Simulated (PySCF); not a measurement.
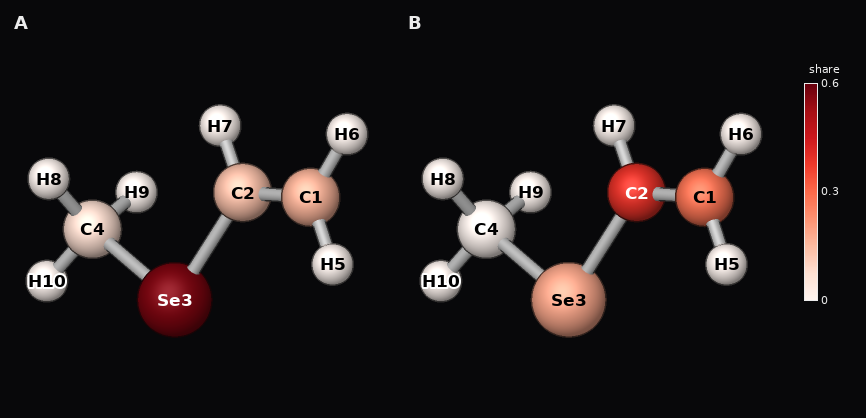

Each panel colours the atoms by their Löwdin share in one orbital (up to four of the largest shares; other atoms are shown as zero). The computed structure is the end point of a GFN2-xTB optimisation. No frequency run is at hand to confirm it as a minimum. Method: B3LYP/def2-SVPD (PySCF 2.14.0).

### The panels show the HOMO−1, HOMO, in some order. Which is which?

A: HOMO, −5.77 eV; Se3 0.57, C1 0.16, C2 0.13, C4 0.08
B: HOMO−1, −8.49 eV; C2 0.40, C1 0.28, Se3 0.18

The geometry is semi-empirical. Around Se such bond lengths and angles can be off by a tenth of an ångström or more and by several degrees, and values that hang on the shape move with them.

Timing: the TDDFT B3LYP/def2-SVPD run behind this (10 atoms in its input) took 12 s of wall time on one thread (processor not recorded).
